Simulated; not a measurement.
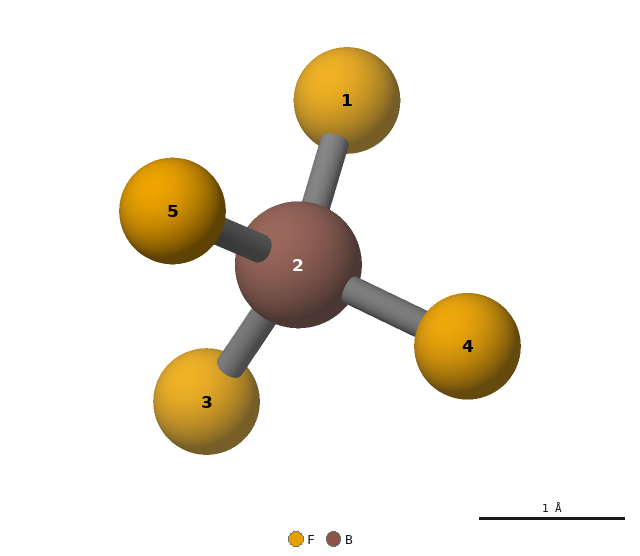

The atoms are numbered. Charge −1, singlet. Computed geometry: PBE0-D4/def2-TZVPD optimisation. No frequency run is at hand to confirm it as a minimum.

Give the bond lengths.

| bond | length (Å) | order |
| --- | --- | --- |
| F1–B2 | 1.406 | single |
| B2–F3 | 1.406 | single |
| B2–F4 | 1.406 | single |
| B2–F5 | 1.406 | single |

The PBE0-D4/def2-TZVPD relaxation behind this (5 atoms in its input) took 18 s (wall time) on 2 threads of Arm Neoverse V2. The host was shared with other jobs. The program was a development build.
